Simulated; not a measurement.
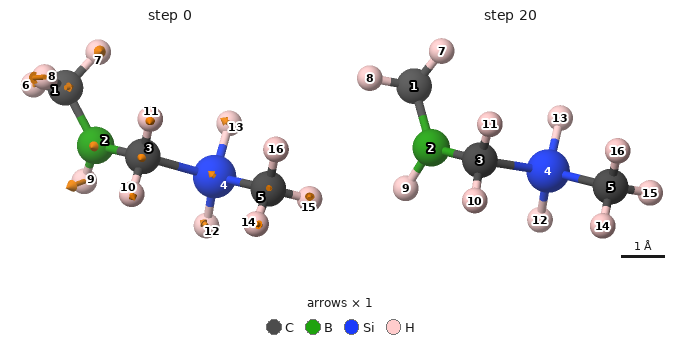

The structure of C3H11BSi (coarse preliminary run) before (left) and after (right) a relaxation, at one scale. The orange arrows give the displacements, at their true length.

Style: ball-and-stick. Shown from a free direction.

The start comes from a force field.

Level of theory: RKS PBE-D4/def2-SVP.

Input
```yaml
crystal:
  periodic: [false, false, false]
  atoms:
    - {symbol: C, position_ang: [-2.157200, -0.191400, -1.725100]}
    - {symbol: B, position_ang: [-0.734600, -0.615100, -1.378600]}
    - {symbol: C, position_ang: [-0.273200, -0.648400, 0.119300]}
    - {symbol: Si, position_ang: [1.270500, 0.532600, 0.352200]}
    - {symbol: C, position_ang: [1.769800, 0.463400, 2.114000]}
    - {symbol: H, position_ang: [-2.352700, -0.172900, -2.837100]}
    - {symbol: H, position_ang: [-2.334500, 0.896600, -1.381500]}
    - {symbol: H, position_ang: [-2.899400, -0.800100, -1.248800]}
    - {symbol: H, position_ang: [0.012300, -0.916700, -2.200300]}
    - {symbol: H, position_ang: [0.083500, -1.678800, 0.413300]}
    - {symbol: H, position_ang: [-1.075200, -0.345600, 0.832000]}
    - {symbol: H, position_ang: [2.322300, 0.126400, -0.507600]}
    - {symbol: H, position_ang: [0.723400, 1.915800, 0.003700]}
    - {symbol: H, position_ang: [2.061800, -0.548900, 2.404400]}
    - {symbol: H, position_ang: [2.619800, 1.151300, 2.269200]}
    - {symbol: H, position_ang: [0.940400, 0.809200, 2.815200]}
basis:
  gaussian: {orbitals: def2-SVP}
hamiltonian: {xc: pbe, dispersion: d4}
relax: {f_tol: 0.03, max_steps: 200}
```

Launched with:
```bash
dft run in.yaml --threads 4 --pin off --events-out ev --progress --plain --max-ram 10444MiB
```

### What changed between the two?

Over 17 accepted moves (20 points after the start) the energy falls by 10.5 kcal/mol. Largest force component: 2.9 eV/Å at the start, 0.026 eV/Å at the end. The line search rejected the trial steps at points 8, 13, 14 of the run, counted from 0. The forces were under the threshold at step 15 (counted from 0), but the run went on from there. The largest move after the best rigid fit is that of H6, 0.95 Å. By element the largest moves are H 0.95 Å, B 0.29 Å, C 0.25 Å, Si 0.21 Å. Near-neighbour distances that change, for instance: Si4–H12 1.418 → 1.507 Å, B2–H9 1.151 → 1.226 Å, Si4–C5 1.832 → 1.892 Å, C1–H7 1.155 → 1.109 Å. Among the angles between lasting bonds that change: B2–C1–H7 109.7° → 115.7°, C3–Si4–H13 103.7° → 109.5°, B2–C1–H8 112.8° → 107.1°. Among other motions, groups turn about C1–B2 by about 50°, B2–C3 by about 30°.

The run behind this (16 atoms in its input) took 23 s of wall time on 4 threads of AMD EPYC 7R13. The host was shared, so the time is rough. The program was a development build.
